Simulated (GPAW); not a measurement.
# Excited-state calculation, with input and output: AlI$_{3}$

The run: excited-state calculation of AlI$_{3}$. Method and program: DELTA-SCF (revPBE)/real-space grid, UKS, scalar-relativistic datasets (GPAW 26.7.0).

The geometry comes from this level: GFN2-xTB.

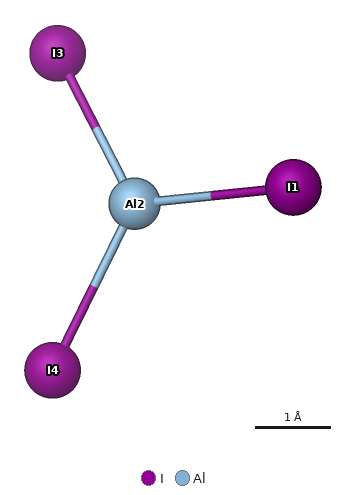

The structure (ball-and-stick view, seen at a tilt; atoms are numbered from 1 in the order of the input). Sticks mark near contacts. Bond lengths as drawn: Al–I 2.51 Å.

Summary:

```csv
quantity,value
outcome,converged
hardware,"1 thread of Arm Neoverse N1, 98 GiB of memory available, shared host"
wall time,2.6 min
peak memory,1.6 GiB
```

Remarks:

On so coarse a grid the energy depends on the position of the molecule, which gives spurious forces.

The input (ali3.py):
```python
from ase.io import read
from gpaw import GPAW
from gpaw.directmin.tools import excite
from gpaw.mom import prepare_mom_calculation

# Set up the molecule
atoms = read("ali3.xyz")
atoms.center(vacuum=5.0)

# Calculator
gpaw_calc = GPAW(mode="fd",
                 occupations={"name": "fixed-uniform"},
                 maxiter=100,
                 symmetry="off",
                 nbands=16,
                 xc="revPBE",
                 spinpol=True,
                 h=0.22,
                 txt="-")
atoms.calc = gpaw_calc
e0 = atoms.get_potential_energy()
gpaw_calc.write("gs.gpw", mode="all")

# Delta-SCF with the maximum overlap method
gaps = {}
for name, spins in [('mixed', (0, 0)), ('triplet', (0, 1))]:
    gpaw_calc = GPAW("gs.gpw", txt=f'{name}.txt')
    atoms = gpaw_calc.get_atoms()
    f_sn = excite(gpaw_calc, 0, 0, spin=spins)
    prepare_mom_calculation(gpaw_calc, atoms, f_sn)
    gaps[name] = atoms.get_potential_energy() - e0
    print(f'{name:8} {gaps[name]:.3f} eV')
singlet = 2 * gaps['mixed'] - gaps['triplet']
print(f"Spin-purified singlet: {singlet:.3f} eV")
```

File ali3.xyz:
```
4

I      0.953940     0.563380     2.255300
Al     0.000510     0.000050     0.000300
I     -0.145170    -2.396220    -0.740030
I     -0.809280     1.832790    -1.515570
```

Command:
```bash
OMP_NUM_THREADS=1 python ali3.py
```

Output:
```
__  _  _
 | _ |_)|_||  |
 |__||  | ||/\| - 26.7.0

units:  Angstrom and eV
cores:  1
OpenMP: False

Versions:
  Python: 3.12.14
  ASE:    3.29.0
  Numpy:  2.5.5
  Scipy:  1.18.1
  Libxc:  7.0.0

        _gpaw.cpython-312-aarch64-linux-gnu.so

Input parameters:
  mode=FD(),
  h=0.22,
  maxiter=100,
  nbands=16,
  occupations=Occupations(name='fixed-uniform'),
  spinpol=True,
  symmetry=Symmetry(point_group=False, time_reversal=False),
  xc=XC(name='revPBE')

Diagonalizing LCAO Hamiltonian
Converting LCAO to fd mode
          .----------------------------.
         /|                            |
        / |                            |
       /  |                            |
      /   |                            |
     /    |                            |
    /     |                            |
   /      |                            |
  /       |                            |
 *        |                            |
 |        |            I               |
 |        |                            |
 |        |                            |
 |        |         Al                 |
 |        |        I                   |
 |        |                            |
 |        |       I                    |
 |        .----------------------------.
 |       /                            /
 |      /                            /
 |     /                            /
 |    /                            /
 |   /                            /
 |  /                            /
 | /                            /
 |/                            /
 *----------------------------*

Atoms  # Å, Bohr magnetons
|   | symbol |        x |        y |        z |    initial magnetic moments |
|---|--------|----------|----------|----------|-----------------------------|
| 0 |      I | 6.763220 | 7.959600 | 8.770870 | ( 0.0000,  0.0000,  0.0000) |
| 1 |     Al | 5.809790 | 7.396270 | 6.515870 | ( 0.0000,  0.0000,  0.0000) |
| 2 |      I | 5.664110 | 5.000000 | 5.775540 | ( 0.0000,  0.0000,  0.0000) |
| 3 |      I | 5.000000 | 9.229010 | 5.000000 | ( 0.0000,  0.0000,  0.0000) |

Unit cell  # Å
| periodic |         x |         y |         z |   lengths |    angles |
|----------|-----------|-----------|-----------|-----------|-----------|
|       no | 11.763220 |  0.000000 |  0.000000 | 11.763220 | 90.000000 |
|       no |  0.000000 | 14.229010 |  0.000000 | 14.229010 | 90.000000 |
|       no |  0.000000 |  0.000000 | 13.770870 | 13.770870 | 90.000000 |

Number of symmetries: 1
Symmetry operations  # r_c * U_cc + t_c -> r_c
|   | kind |            matrix            |
|---|------|------------------------------|
| 0 |  E   |  1, 0, 0,  0, 1, 0,  0, 0, 1 |

BZ-sampling:
  Number of BZ points: 1
  Number of IBZ points: 1

  Monkhorst-Pack size: [1, 1, 1]
  Monkhorst-Pack shift: [0, 0, 0]

K-points  # in reciprocal-cell coordinates
|   |                                coordinates |     weight |
|---|--------------------------------------------|------------|
| 0 | (  0.00000000,   0.00000000,   0.00000000) | 1.00000000 |

Uniform wave function grid shape: (np.int64(51), np.int64(63), np.int64(63))
Spin-components: 2 (collinear spins)
Bands:           16
Projectors:      20
Spin-degeneracy: 1
Datatype:        float64

  Storage: CPU
  Wave functions: 51_819_264 bytes (51_819_264 per core)

Parallelization:
  kpt:    1
  domain: 1
  band:   1

Density:
  Valence electrons: 24.0
  Components: 2
  Grid points: [52 64 64]
  Charge: 0.0  # |e|

Potential:
  Grid points: [52 64 64]

species:
  I:
    name:    Iodine
    Z:       53.0
    valence: 7
    core:    46
    charge:  0.0  # [|e|]
    file:    I.revPBE.gz
    compensation charges:
      type: gauss
      rc: 0.37  # [Å]
      lmax: 2
    cutoffs:
      filter: 2.06  # [Å]
      core: 2.90  # [Å]
    projectors
    | kind |    occ | energy [eV] | rcut [Å] |
    |------|--------|-------------|----------|
    |   5s |  2.000 |     -17.322 |    1.164 |
    |   5p |  5.000 |      -7.047 |    1.164 |
    |    s |        |       9.889 |    1.164 |
    |    p |        |      20.164 |    1.164 |
    |    d |        |       0.000 |    1.164 |

    Using partial waves for I as LCAO basis

  Al:
    name:    Aluminium
    Z:       13.0
    valence: 3
    core:    10
    charge:  0.0  # [|e|]
    file:    Al.revPBE.gz
    compensation charges:
      type: gauss
      rc: 0.34  # [Å]
      lmax: 2
    cutoffs:
      filter: 1.91  # [Å]
      core: 2.36  # [Å]
    projectors
    | kind |    occ | energy [eV] | rcut [Å] |
    |------|--------|-------------|----------|
    |   3s |  2.000 |      -7.723 |    1.085 |
    |   3p |  1.000 |      -2.699 |    1.085 |
    |    s |        |      19.489 |    1.085 |
    |    p |        |      24.513 |    1.085 |
    |    d |        |       0.000 |    1.085 |

    Using partial waves for Al as LCAO basis

Reference energy: -587248.379687  # eV

eigensolver:
  PPCG
  Converge bands: occupied
  niter=2

density mixing:
  MSR1-Mixer
  Pratt-step length: 0.05
  Maximum mixing coefficient: 0.75
  Old densities: 10
  SVD Regularization: 0.005
  Good broyden scale: 1.0
  Trust region scale: 1.0
  Backstep threshold: 4.0
  History deletion threshold: 6.0
  Fourier metric: weight=20.0, sigma=0.015

occupation numbers:
  Fixed-uniform occupations:
  [[1. 1. 1. 1. 1. 1. 1. 1. 1. 1. 1. 1. 0. 0. 0. 0.]
   [1. 1. 1. 1. 1. 1. 1. 1. 1. 1. 1. 1. 0. 0. 0. 0.]]

FastPoissonSolver using
    Stencil: 6*3+1=19 point O(h^6) finite-difference Laplacian
    FFT axes: []
    FST axes: [np.int64(0), np.int64(1), np.int64(2)]

xc functional:
  name: revPBE with 2 nearest neighbor stencil
interpolation: tri-quintic # 5. degree polynomial

Initialization done in: 3.073 s

convergence criteria:
- Maximum [total energy] change in last 3 cyles: 0.0005 eV / valence electron
- Maximum integral of absolute [dens]ity change: 0.0001 electrons / valence electron
- Maximum integral of absolute [eigenst]ate change: 4e-08 eV^2 / valence electron
maximum number of iterations: 100

SCF iterations
|iter     |     time |      energy | eigst |  dens |  magmom |
|---------|----------|-------------|-------|-------|---------|
|iter:   1| 00:00:06 |  -10.107742 | +0.23 |       |  +0.0000|
|iter:   2| 00:00:09 |  -10.094646 | -0.88 | -1.09 |  -0.0000|
|iter:   3| 00:00:13 |   -9.958763 | -0.65 | -1.12 |  -0.0000|
|iter:   4| 00:00:16 |   -9.925908 | -0.85 | -1.52 |  -0.0000|
|iter:   5| 00:00:20 |   -9.926724 | -2.04 | -1.97 |  -0.0000|
|iter:   6| 00:00:23 |   -9.928130c| -2.92 | -2.24 |  -0.0000|
|iter:   7| 00:00:27 |   -9.928161c| -3.58 | -2.99 |  +0.0000|
|iter:   8| 00:00:31 |   -9.928175c| -4.54 | -3.36 |  +0.0000|
|iter:   9| 00:00:34 |   -9.928176c| -5.07 | -4.05c|  +0.0000|
|iter:  10| 00:00:38 |   -9.928176c| -5.78 | -4.58c|  +0.0000|
|iter:  11| 00:00:41 |   -9.928176c| -6.26 | -4.90c|  -0.0000|
|iter:  12| 00:00:45 |   -9.928176c| -6.90 | -5.30c|  +0.0000|
|iter:  13| 00:00:49 |   -9.928176c| -7.40c| -5.66c|  +0.0000|

Converged in 13 steps
SCF loop duration: 45.298 s (3.484 s/step)
Energy contributions relative to reference atoms: (reference = -587248.379687)

Energy contributions:
  Kinetic:          13.294464
  Coulomb:         -13.839430
  Zero:             -0.021015
  External:          0.000000
  Xc:               -9.362196
  Entropy:           0.000000
  Spinorbit:         0.000000
  ----------------------------
  Free energy:      -9.928176
  Extrapolated:     -9.928176

dipole moment: (0.000413, -0.000547, 0.001188)  # |e|*Ang

Total magnetic moment: (0.000000, 0.000000, 0.000000)

Local magnetic moments
|        x |        y |         z |
|----------|----------|-----------|
| 0.000000 | 0.000000 |  0.000000 |  # I    0
| 0.000000 | 0.000000 |  0.000000 |  # Al   1
| 0.000000 | 0.000000 |  0.000000 |  # I    2
| 0.000000 | 0.000000 | -0.000000 |  # I    3

Fermi level: -4.798
Eigenvalues  # (at kpt = [0.000, 0.000, 0.000])
| band index |      eig [eV] | occ [0-1] |      eig [eV] | occ [0-1] |
|------------|---------------|-----------|---------------|-----------|
|          0 |       -17.694 |     1.000 |       -17.694 |     1.000 |
|        ... |               |           |               |           |
|          4 |        -8.435 |     1.000 |        -8.435 |     1.000 |
|          5 |        -8.434 |     1.000 |        -8.434 |     1.000 |
|          6 |        -7.482 |     1.000 |        -7.482 |     1.000 |
|          7 |        -7.052 |     1.000 |        -7.052 |     1.000 |
|          8 |        -7.051 |     1.000 |        -7.051 |     1.000 |
|          9 |        -6.966 |     1.000 |        -6.966 |     1.000 |
|         10 |        -6.966 |     1.000 |        -6.966 |     1.000 |
|         11 |        -6.607 |     1.000 |        -6.607 |     1.000 |
|         12 |        -2.989 |     0.000 |        -2.989 |     0.000 |
|         13 |        -2.613 |     0.000 |        -2.613 |     0.000 |
|         14 |        -0.501 |     0.000 |        -0.501 |     0.000 |
|         15 |        -0.493 |     0.000 |        -0.493 |     0.000 |

Gap: 3.617 eV
Transition (v -> c):
  (s=0, k=0, n=11, [0.00, 0.00, 0.00]) -> (s=0, k=0, n=12, [0.00, 0.00, 0.00])
No difference between direct/indirect transitions
vacuum-level: 0.000  # V
# Writing to gs.gpw (mode='all')

mixed    3.595 eV
triplet  3.538 eV
Spin-purified singlet: 3.652 eV
```

File mixed.txt:
```
Reading from gs.gpw
Read dipole, energy, free_energy, magmom, magmoms, non_collinear_magmom, non_collinear_magmoms
  __  _  _
 | _ |_)|_||  |
 |__||  | ||/\| - 26.7.0

units:  Angstrom and eV
cores:  1
OpenMP: False

Versions:
  Python: 3.12.14
  ASE:    3.29.0
  Numpy:  2.5.5
  Scipy:  1.18.1
  Libxc:  7.0.0

        _gpaw.cpython-312-aarch64-linux-gnu.so

Input parameters:
  mode=FD(),
  h=0.22,
  maxiter=100,
  nbands=16,
  occupations=Occupations(name='fixed-uniform'),
  parallel={},
  spinpol=True,
  symmetry=Symmetry(point_group=False, time_reversal=False),
  xc=XC(name='revPBE')
Excited-state calculation with Maximum Overlap Method
  Gaussian smearing of holes and excited electrons: off

Initialization done in: 0.000 s

convergence criteria:
- Maximum [total energy] change in last 3 cyles: 0.0005 eV / valence electron
- Maximum integral of absolute [dens]ity change: 0.0001 electrons / valence electron
- Maximum integral of absolute [eigenst]ate change: 4e-08 eV^2 / valence electron
maximum number of iterations: 100

SCF iterations
|iter     |     time |      energy | eigst |  dens |  magmom |
|---------|----------|-------------|-------|-------|---------|
|iter:   1| 00:00:01 |   -6.310793 | -7.89c|       |  +0.0000|
|iter:   2| 00:00:05 |   -6.288201 | -3.15 | -0.92 |  -0.0000|
|iter:   3| 00:00:08 |   -6.306843 | -1.40 | -0.94 |  +0.0000|
|iter:   4| 00:00:12 |   -6.333614 | -2.06 | -1.47 |  +0.0000|
|iter:   5| 00:00:15 |   -6.332961 | -2.47 | -1.68 |  +0.0000|
|iter:   6| 00:00:19 |   -6.331290c| -2.74 | -1.74 |  +0.0000|
|iter:   7| 00:00:23 |   -6.333040c| -3.07 | -2.23 |  -0.0000|
|iter:   8| 00:00:26 |   -6.333093c| -3.93 | -2.71 |  -0.0000|
|iter:   9| 00:00:30 |   -6.333131c| -4.51 | -2.76 |  +0.0000|
|iter:  10| 00:00:34 |   -6.333145c| -4.76 | -3.26 |  +0.0000|
|iter:  11| 00:00:37 |   -6.333147c| -5.44 | -3.56 |  +0.0000|
|iter:  12| 00:00:41 |   -6.333147c| -5.89 | -3.93 |  +0.0000|
|iter:  13| 00:00:45 |   -6.333148c| -6.49 | -4.34c|  -0.0000|
|iter:  14| 00:00:49 |   -6.333148c| -7.04 | -4.82c|  +0.0000|
|iter:  15| 00:00:52 |   -6.333148c| -7.61c| -5.33c|  -0.0000|

Converged in 15 steps
SCF loop duration: 51.477 s (3.432 s/step)
Energy contributions relative to reference atoms: (reference = -587248.379687)

Energy contributions:
  Kinetic:          28.503854
  Coulomb:         -25.335023
  Zero:             -0.050131
  External:          0.000000
  Xc:               -9.451848
  Entropy:           0.000000
  Spinorbit:         0.000000
  ----------------------------
  Free energy:      -6.333148
  Extrapolated:     -6.333148

dipole moment: (-0.001100, 0.000590, -0.000630)  # |e|*Ang

Total magnetic moment: (0.000000, 0.000000, -0.000000)

Local magnetic moments
|        x |        y |         z |
|----------|----------|-----------|
| 0.000000 | 0.000000 | -0.086656 |  # I    0
| 0.000000 | 0.000000 |  0.218876 |  # Al   1
| 0.000000 | 0.000000 | -0.086924 |  # I    2
| 0.000000 | 0.000000 | -0.087096 |  # I    3

Fermi level: inf
Eigenvalues  # (at kpt = [0.000, 0.000, 0.000])
| band index |      eig [eV] | occ [0-1] |      eig [eV] | occ [0-1] |
|------------|---------------|-----------|---------------|-----------|
|          0 |       -17.797 |     1.000 |       -17.893 |     1.000 |
|        ... |               |           |               |           |
|          8 |        -7.176 |     1.000 |        -7.498 |     1.000 |
|          9 |        -7.053 |     1.000 |        -7.188 |     1.000 |
|         10 |        -7.052 |     1.000 |        -7.118 |     1.000 |
|         11 |        -6.754 |     0.000 |        -7.118 |     1.000 |
|         12 |        -3.134 |     1.000 |        -2.471 |     0.000 |
|         13 |        -2.767 |     0.000 |        -1.877 |     0.000 |
|         14 |        -0.544 |     0.000 |        -0.387 |     0.000 |
|         15 |        -0.532 |     0.000 |        -0.373 |     0.000 |

Could not find a gap
vacuum-level: 0.000  # V

timing:  # [seconds]
  Total: 105.339  # ━━━━━━━━━━━━━━━━━━━━━━━━━━━━━━━━━━━━━━━━━━━━━━━━━━━━━━━━━
  SCF:    51.477  # ━━━━━━━━━━━━━━━━━━━━━━━━━━━━

Max RSS: 1593.094  # MiB
```
